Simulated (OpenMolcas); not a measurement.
**RI-MP2/6-31G (RICD fitting, fitting threshold 0.001) run of KBr (SMILES [K][Br])**

Aim: the energy change on altering one bond length of KBr at RI-MP2/6-31G (RICD fitting, fitting threshold 0.001), from 2 runs. 

The results are computed with OpenMolcas 26.06.

1 further run of the same task is left out (set aside as unsound or not needed).

**1. The structure to begin with**

KBr has 2 atoms, charge 0, and is taken as a singlet. SMILES: `[K][Br]`. Geometry: relaxed at PBE0-D4/def2-TZVP.

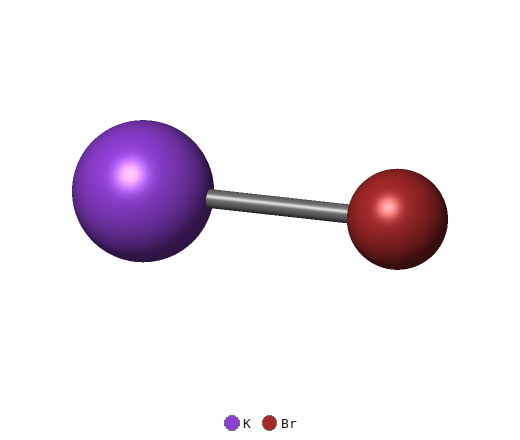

The structure, seen from a chosen angle (potassium purple, bromine red).

**2. Energy and forces at RI-MP2/6-31G (RICD fitting, fitting threshold 0.001)**

File struct.xyz:

```xyz
2

K      1.227000    -0.459700     0.613400
Br    -1.197500     0.399500    -0.609300
```

File job.input:

```
* BrK RI-MP2
>>> EXPORT MOLCAS_PRINT=2
&GATEWAY
BasLib=$CurrDir
Coord=struct.xyz
Basis=6-31G
Group=NoSym
RICD
aCD
CDThreshold=0.001
&SEWARD
&SCF
PrOrbitals=0
&MBPT2
Frozen=14
Grdt
&ALASKA
```

The basis set 6-31G is read from a file made from the Basis Set Exchange's data (not shown).

Command:

```
export MOLCAS_MEM=1860
pymolcas job.input > job.log
```

The program printed:

```text
--- Start Module: gateway ---
[...]
--- Stop Module: gateway /rc=_RC_ALL_IS_WELL_ ---
[...]
      Basis functions           54
[...]
       Convergence after   9 Iterations
[...]
::    Total SCF energy                              -3171.2634558173
[...]
      Total spin, S                                     0.0000000000
[...]
      Total electronic charge=   54.000000
      Total            charge=   -0.000000
[...]
--- Start Module: mbpt2 ---
[...]
WARNING!
Default frozen orbitals as non valence orbitals is overwritten by user input.
Default values:  20
[...]
       Reference weight ( Cref**2 )         =        0.94010
::    Total MBPT2 energy                            -3171.5464321191
[...]
      Dipole Moment (debye):
      Origin of the operator (angstrom)=   -0.3961    0.1155   -0.2052
                   X=  9.8409E+00               Y= -3.4875E+00               Z=  4.9629E+00           Total=  1.1560E+01
      Quadrupole Moment (debye*angstrom):
[...]
--- Stop Module: mbpt2 /rc=_RC_ALL_IS_WELL_ ---
[...]
--- Start Module: alaska ---
[...]
 *              Molecular gradients               *
 **************************************************
  Irreducible representation: a
 ------------------------------------------------------------------------------------------
                              X                       Y                       Z
 ------------------------------------------------------------------------------------------
  K1               -4.98647837271804E-03    1.76711990839173E-03   -2.51473174114558E-03
  BR2               4.98647837272514E-03   -1.76711990840062E-03    2.51473174114558E-03
 ------------------------------------------------------------------------------------------
--- Stop Module: alaska /rc=_RC_ALL_IS_WELL_ ---
[...]
```

Run time: 5.7 s. Hardware: 1 thread of Arm Neoverse V1, shared host; peak memory 0.21 GiB.

**3. The distorted shape at the same level**

File struct.xyz:

```xyz
2

K      1.833151    -0.674509     0.919088
Br    -1.197500     0.399500    -0.609300
```

File job.inp:

```
* BrK RI-MP2
&GATEWAY
BASLIB=$CurrDir
COORD=struct.xyz
BASIS=6-31G
GROUP=NoSym
RICD
ACD
CDTHRESHOLD=0.001
&SEWARD
&SCF
PRORBITALS=0
&MBPT2
FROZEN=14
GRDT
&ALASKA
```

The basis set 6-31G is read from a file made from the Basis Set Exchange's data (not shown).

Command:

```
export MOLCAS_MEM=1860
pymolcas job.inp > job.log
```

The program printed:

```text
--- Start Module: gateway ---
[...]
--- Stop Module: gateway /rc=_RC_ALL_IS_WELL_ ---
[...]
      Basis functions           54
[...]
       Convergence after   9 Iterations
[...]
::    Total SCF energy                              -3171.2487008898
[...]
      Total spin, S                                     0.0000000000
[...]
      Total electronic charge=   54.000000
      Total            charge=   -0.000000
[...]
--- Start Module: mbpt2 ---
[...]
WARNING!
Default frozen orbitals as non valence orbitals is overwritten by user input.
Default values:  20
[...]
       Reference weight ( Cref**2 )         =        0.93966
::    Total MBPT2 energy                            -3171.5309239607
[...]
      Dipole Moment (debye):
      Origin of the operator (angstrom)=   -0.1958    0.0445   -0.1041
                   X=  1.2643E+01               Y= -4.4803E+00               Z=  6.3757E+00           Total=  1.4851E+01
      Quadrupole Moment (debye*angstrom):
[...]
--- Stop Module: mbpt2 /rc=_RC_ALL_IS_WELL_ ---
[...]
--- Start Module: alaska ---
[...]
 *              Molecular gradients               *
 **************************************************
  Irreducible representation: a
 ------------------------------------------------------------------------------------------
                              X                       Y                       Z
 ------------------------------------------------------------------------------------------
  K1                1.60082726070154E-02   -5.67304808488345E-03    8.07313403838528E-03
  BR2              -1.60082726070208E-02    5.67304808488434E-03   -8.07313403838439E-03
 ------------------------------------------------------------------------------------------
--- Stop Module: alaska /rc=_RC_ALL_IS_WELL_ ---
[...]
```

Run time: 5.7 s. Hardware: 1 thread of Arm Neoverse V1, shared host; peak memory 0.21 GiB.

**4. Results**

Level: RI-MP2/6-31G (RICD fitting, fitting threshold 0.001), 14 core orbitals frozen.

```
                                                          quantity           value
                                         first shape: total energy  -3171.54643 Eh
                   first shape: dipole moment (mean-field density)         11.84 D
                  first shape: HOMO energy (Hartree–Fock orbitals)        -8.41 eV
                  first shape: LUMO energy (Hartree–Fock orbitals)        -0.42 eV
                first shape: HOMO–LUMO gap (Hartree–Fock orbitals)         7.98 eV
         first shape: correlation energy (14 core orbitals frozen)      -283.0 mEh
                             first shape: largest force on an atom      0.301 eV/Å
                                     distorted shape: total energy  -3171.53092 Eh
               distorted shape: dipole moment (mean-field density)         15.26 D
              distorted shape: HOMO energy (Hartree–Fock orbitals)        -7.65 eV
              distorted shape: LUMO energy (Hartree–Fock orbitals)        -0.78 eV
            distorted shape: HOMO–LUMO gap (Hartree–Fock orbitals)         6.87 eV
     distorted shape: correlation energy (14 core orbitals frozen)      -282.2 mEh
                         distorted shape: largest force on an atom      0.967 eV/Å
energy change with the K1–Br2 bond stretched from 2.848 to 3.560 Å        0.422 eV
```

**Reading.** With the K1–Br2 bond stretched from 2.848 to 3.560 Å the energy rises by 0.42 eV (9.7 kcal/mol). The first shape isn't relaxed at this level, so the change isn't measured from a minimum. The largest force (first shape) is 0.30 eV/Å: the shape isn't a stationary point for this species at this level.
